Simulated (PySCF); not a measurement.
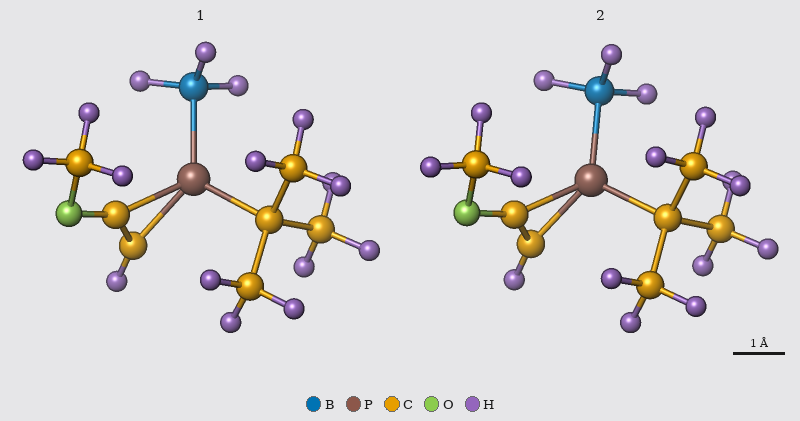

Two geometries of C7H16BOP, drawn at one scale. One is the start of a relaxation, the other its converged end. Style: ball-and-stick. Shown from a free direction.

Level of theory: PySCF, PBE0-D3(BJ)/def2-SVP geometry optimisation, gas phase. 

### Which geometry has the lower energy?

Structure 2 is the relaxed one. The start comes from GFN2-xTB. Its atoms were then displaced at random by about 0.01 Å. The atom that moves furthest after the best rigid fit is an H atom (0.24 Å). By element the largest moves are H 0.24 Å, B 0.14 Å, C 0.08 Å, P 0.07 Å, O 0.04 Å. Near-neighbour distances that change, for instance: B–H 1.166 → 1.225 Å, C–C 1.485 → 1.531 Å, C–P 1.821 → 1.782 Å, C–P 1.906 → 1.870 Å. Bond angles that change, for instance: B–P–C 123.8° → 117.8°, B–P–C 119.7° → 124.4°, H–B–H 111.0° → 114.5°. Over 10 geometry steps the energy falls by 28.2 kJ/mol.

The PBE0-D3(BJ)/def2-SVP geometry optimisation behind this (26 atoms in its input) took 9.2 min of wall time on one thread of Arm Neoverse N1, with a peak memory of 0.94 GiB. The host was shared with other jobs, which can slow a run.
